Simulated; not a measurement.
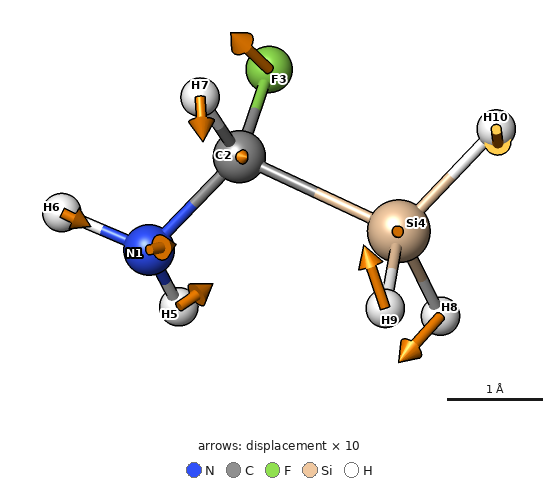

This is a relaxation of CH$_{6}$FNSi. The starting structure is drawn; orange arrows show the displacements, magnified 10 times. The two geometries are superimposed by the best rigid fit.

The picture is a ball-and-stick view, seen at a tilt.

The start comes from PBE-D4/def2-SVP.

The calculation used RKS PBE0-D4/def2-TZVP. Settings: force threshold 0.005 eV/Å; at most 150 steps.

Q: What did the optimiser do to the structure, and how much energy did it gain?

A: The largest moves after the best rigid fit, 0.078 Å, are those of F3 and H8. Largest moves by element: H 0.078 Å, F 0.078 Å, N 0.043 Å, C 0.014 Å, Si 0.009 Å. Some distances before and after: Si4–H9 1.504 → 1.485 Å, C2–H7 1.113 → 1.095 Å, Si4–H10 1.501 → 1.484 Å, Si4–H8 1.505 → 1.488 Å. Among the angles between lasting bonds that change: F3–C2–Si4 105.4° → 107.5°. Over 6 geometry steps the energy falls by 3.70 kJ/mol. Largest force component: 0.73 eV/Å at the start, 0.0048 eV/Å at the end.

Cost: a run of the PBE0-D4/def2-TZVP relaxation behind this (10 atoms in its input) took 31 s on 2 threads of Arm Neoverse V1. Launch command: `dft run in.yaml --threads 2 --pin off --events-out ev --progress --plain --max-ram 4352MiB`. The host was shared, and the program was a development build.
